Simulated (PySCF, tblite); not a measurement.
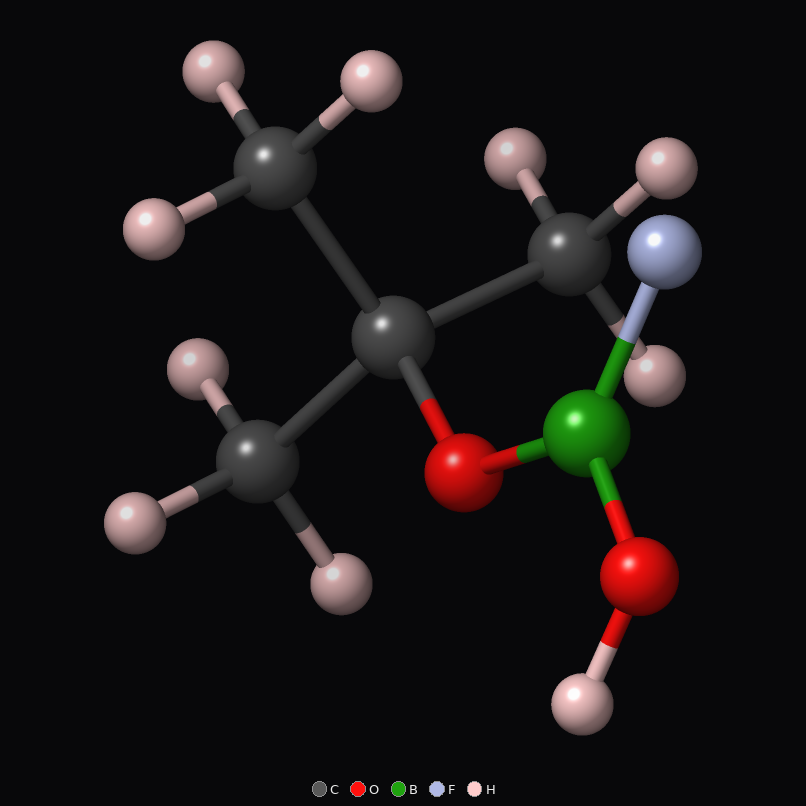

Rendered structure (ball-and-stick style). Every bond is drawn as one stick, whatever its order.

Computed geometry: GFN2-xTB optimisation. A GFN2-xTB frequency run at this geometry shows a minimum.

**Count the atoms of each element.**

C4H10BFO2, 18 atoms: 4 carbon, 10 hydrogen, 1 boron, 1 fluorine and 2 oxygen.

**Give the symmetry (Schoenflies symbol).**

Cs.

**Does it have rings?**

It has no ring.

The parts below concern this one geometry. Atoms keep their numbers from picture to picture.

### Geometry

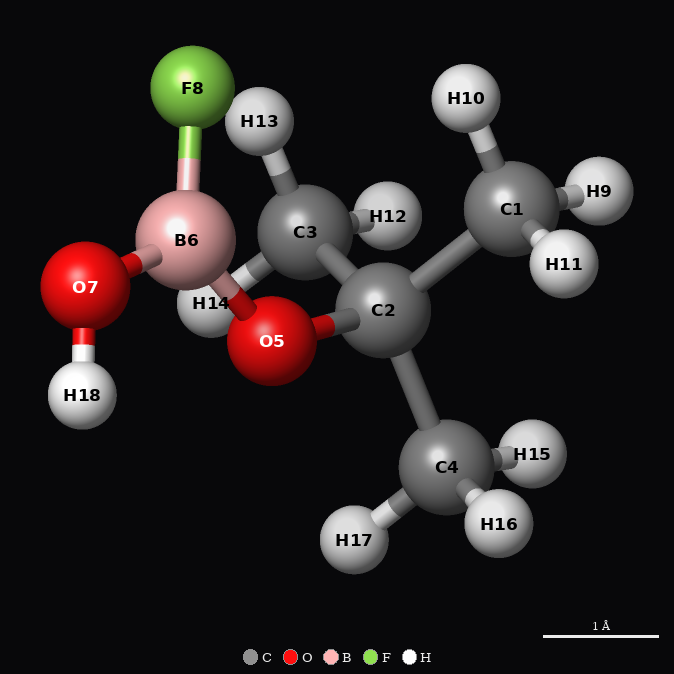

A GFN2-xTB frequency run at this geometry shows a minimum.

**Describe the coordination of atom 6.**

B6 has 3 neighbours (O5 at 1.34, O7 at 1.34, F8 at 1.34 Å); the arrangement is trigonal planar.

**How are the neighbours of atom 5 arranged?**

O5 has 2 neighbours (C2 at 1.44, B6 at 1.34 Å); the arrangement is bent.

**Describe the coordination of atom 2.**

C2 has 4 neighbours (C1 at 1.53, C3 at 1.53, C4 at 1.53, O5 at 1.44 Å); the arrangement is tetrahedral.

**How are the neighbours of atom 4 arranged?**

C4 has 4 neighbours (C2 at 1.53, H15 at 1.09, H16 at 1.09, H17 at 1.09 Å); the arrangement is tetrahedral.

**What is the dihedral angle C1–C2–O5–B6?**

61° in size, that is gauche.

### Electronic properties

A GFN2-xTB frequency run at this geometry shows a minimum. Method: PBE0/pcSseg-1, gas phase (PySCF 2.14.0).

**Give the HOMO–LUMO gap at this level.**

9.83 eV.

**Give the HOMO energy (Kohn–Sham orbital) at this level.**

−8.62 eV.

**Give the dipole moment at this level.**

2.64 D.

### NMR shielding

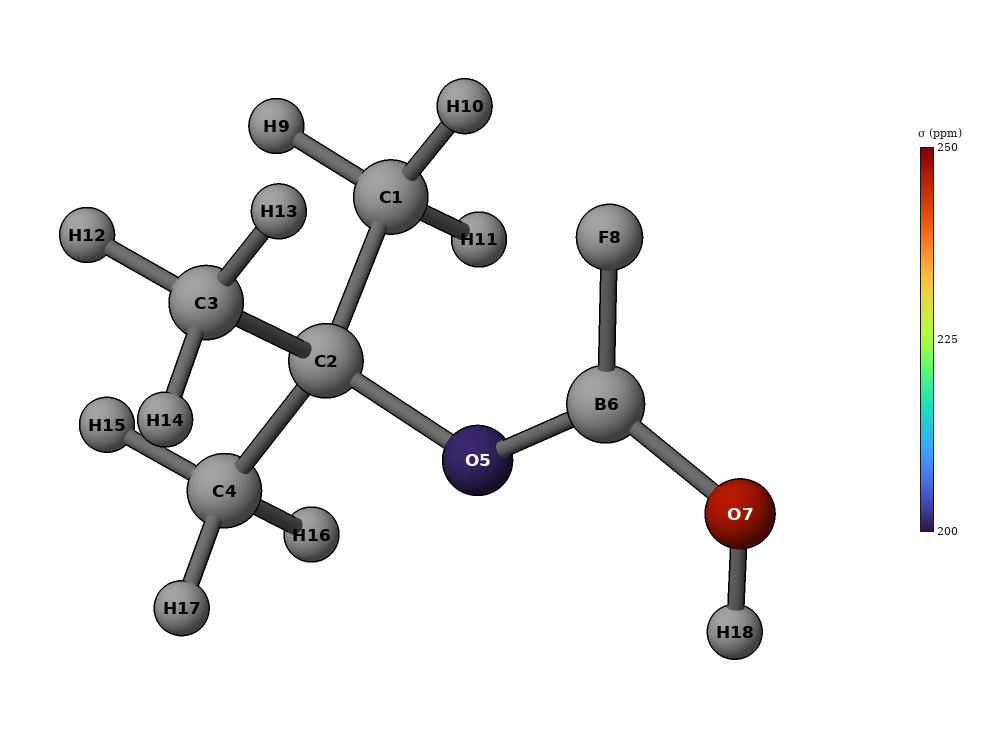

Atoms are coloured by their isotropic NMR shieldings (O only, the others grey). A GFN2-xTB frequency run at this geometry shows a minimum. Method: GIAO PBE0/pcSseg-1 NMR shielding, non-relativistic, gas phase (PySCF 2.14.0).

Give the isotropic NMR shieldings of the O atoms atom by atom.

```json
{"atom": "O5", "σ (ppm)": "201.5"}
{"atom": "O7", "σ (ppm)": "246.5"}
```

### Quadrupole coupling

A GFN2-xTB frequency run at this geometry shows a minimum. Electric field gradients from the ground-state density, PBE0/pcSseg-1 (PySCF 2.14.0), non-relativistic apart from any core potentials.

Give the largest field-gradient component, the quadrupole coupling constant and the asymmetry for 17O at O5 (Q = −25.6 mb), 11B at B6 (Q = 40.59 mb), 17O at O7 (Q = −25.6 mb), 2H at H9 (Q = 2.86 mb), 2H at H10 (Q = 2.86 mb), 2H at H11 (Q = 2.86 mb), 2H at H15 (Q = 2.86 mb).

| atom | V_zz (a.u.) | e²qQ/h (MHz) | η |
| --- | --- | --- | --- |
| O5 | 1.577 | −9.49 | 0.08 |
| B6 | 0.269 | 2.57 | 0.55 |
| O7 | 1.423 | −8.56 | 0.24 |
| H9 | 0.317 | 0.213 | 0.03 |
| H10 | 0.311 | 0.209 | 0.01 |
| H11 | 0.315 | 0.211 | 0.02 |
| H15 | 0.317 | 0.213 | 0.03 |

The geometry is semi-empirical. Around B such bond lengths and angles can be off by a tenth of an ångström or more and by several degrees, and values that hang on the shape move with them.

Wall times with 18 atoms in the input: PBE0/pcSseg-1 NMR shielding in PySCF, 57 s, on one thread of Intel Xeon at 2.7 GHz. Time covers all that its run computed. The hosts were shared with other jobs.
